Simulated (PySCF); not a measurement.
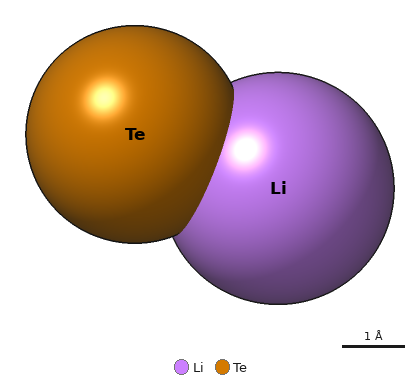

A diatomic species, drawn at its PBE/3-21G (UKS) bond length. The species is neutral and a spin doublet. Singly occupied orbitals: π↑. Program: PySCF 2.14.0; non-relativistic.

Give the equilibrium distance, the harmonic wavenumber and the dissociation energy to ground-configuration atoms with CCSD(T)/3-21G (UHF); PBE/3-21G (UKS).

The species is LiTe.

```json
{"level": "CCSD(T)/3-21G (UHF)", "r_e (Å)": "2.572", "ω_e (cm⁻¹)": "446", "D_e (eV)": "2.06"}
{"level": "PBE/3-21G (UKS)", "r_e (Å)": "2.552", "ω_e (cm⁻¹)": "444", "D_e (eV)": "2.55"}
```
